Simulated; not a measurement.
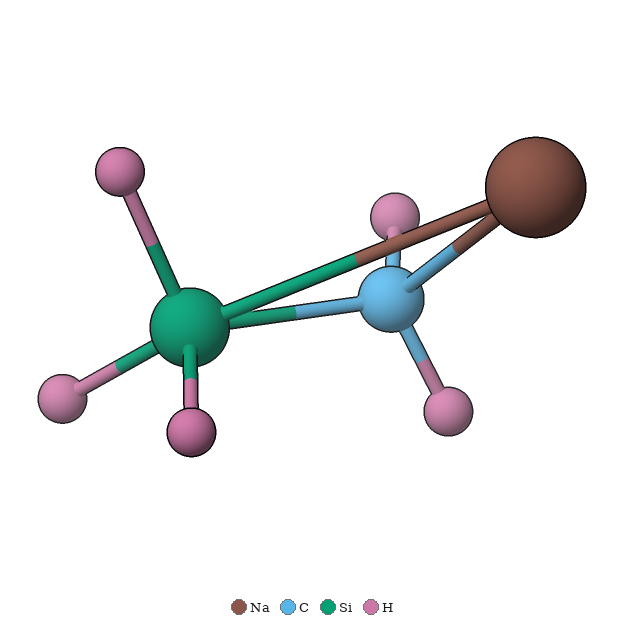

Computed geometry: PBE0-D4/def2-TZVP optimisation. No frequency run is at hand to confirm it as a minimum. Properties computed with RHF-CCSD(T), frozen core/def2-TZVPP.

Computed properties:

The species is CH₅NaSi.
- T1 diagnostic: 0.011

Time and hardware: a run of the CCSD(T)/def2-TZVPP calculation behind this (8 atoms in its input) needed 40 s on 2 threads of Arm Neoverse V2. The host was shared with other jobs. The program was a development build.
